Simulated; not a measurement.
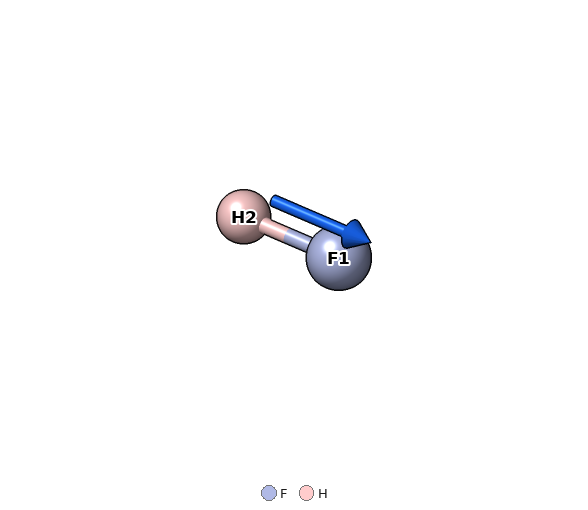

The arrows show one normal mode. Harmonic vibrations computed with RKS PBE0-D4/def2-TZVP at a stationary point of the same level.

Question: What kind of motion is it?

Answer: Mostly F–H stretching.

Question: At what wavenumber does it lie?

Answer: 4153 cm⁻¹; it is mode 1 of 1 counted from the lowest.

The PBE0-D4/def2-TZVP vibrational analysis behind this (2 atoms in its input) took 0.7 s of wall time on 4 threads (processor not recorded). The program was a development build.
